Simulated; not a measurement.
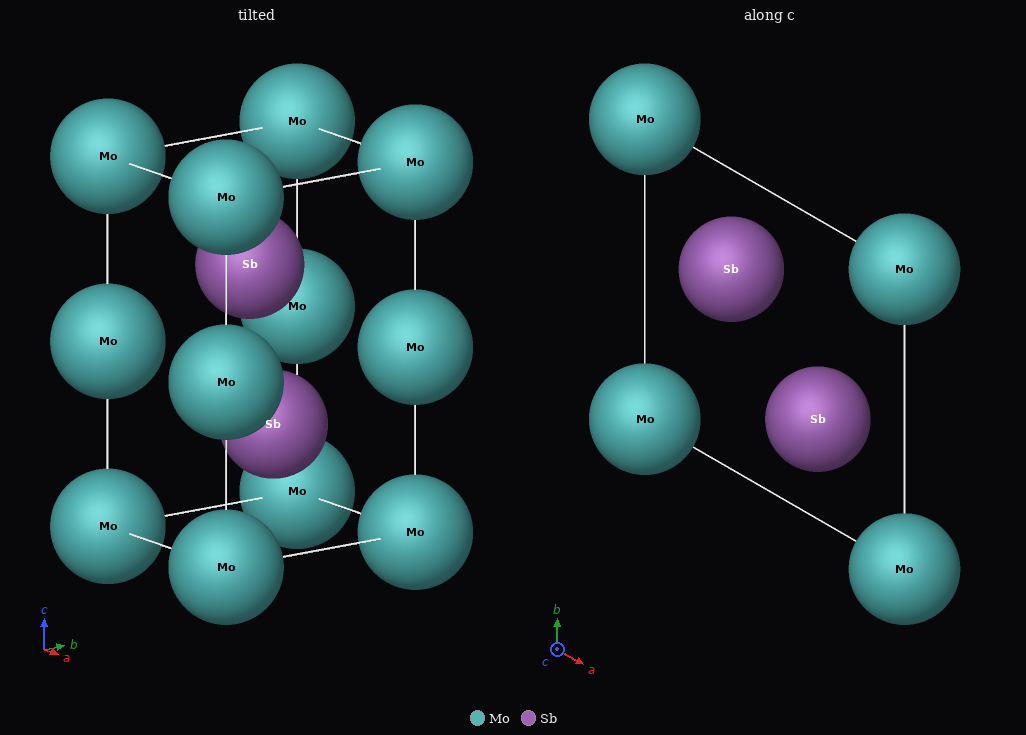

View slightly off an axis and along the c axis, drawn as a spheres-only model. The parallelepiped is the conventional unit cell.

SbMo, nickel arsenide (NiAs) type, space group P6_3/mmc (No. 194), a = 4.358 Å, b = 4.358 Å, c = 5.253 Å, α = 90.00°, β = 90.00°, γ = 120.00°. Its origin is a structure type filled with these elements by a generator (whether the compound takes this form wasn't checked). Earlier steps of the study, as a rule a relaxation of our own, may have changed the cell and positions, so they can lie some per cent off the listed ones. A calculation with the program used it as input.

This one geometry was computed with an electronic-structure code (DFT, plane waves, PAW) at four levels of theory: PBEsol, PBE with spin-orbit coupling, r2SCAN and LDA.

### Which level gives the highest pressure at this volume, and what does that say about its equilibrium volume?

Highest: PBE with spin-orbit coupling (0.0 GPa), which points to the largest equilibrium volume. Lowest, with the smallest volume: LDA (-7.4 GPa). Levels within 0.5 GPa of each other can't be told apart.

### How does the band gap change with the level of theory?

All levels give a metal.

### Collect the results in a table.

| level | cutoff (eV) | k-mesh of the run's cell | gap (eV) | pressure (GPa) |
| --- | --- | --- | --- | --- |
| PBEsol | 420 | 10×10×6 | metal | -4.8 |
| PBE with spin-orbit coupling | 420 | 10×10×6 | metal | 0.0 |
| r2SCAN | 500 | 10×10×6 | metal | -1.7 |
| LDA | 420 | 10×10×6 | metal | -7.4 |

Gaps are taken on the k-mesh, the band path or extra points of each run.

Wall time of the runs with 4 atoms in the input: LDA single point, 5.1 s; PBEsol single point, 5.5 s; r2SCAN single point, 14 s; PBE single point with spin-orbit coupling, 54 s. They ran on 2 threads of Arm Neoverse V2. Launch command: `dft run input.yaml --threads 2 --pin off --max-ram 2662MiB --backend cpu --events-out ev --progress --plain --runs-dir out`. The times give a sense of scale, and aren't a controlled comparison. The hosts were shared with other jobs. The program was a development build.
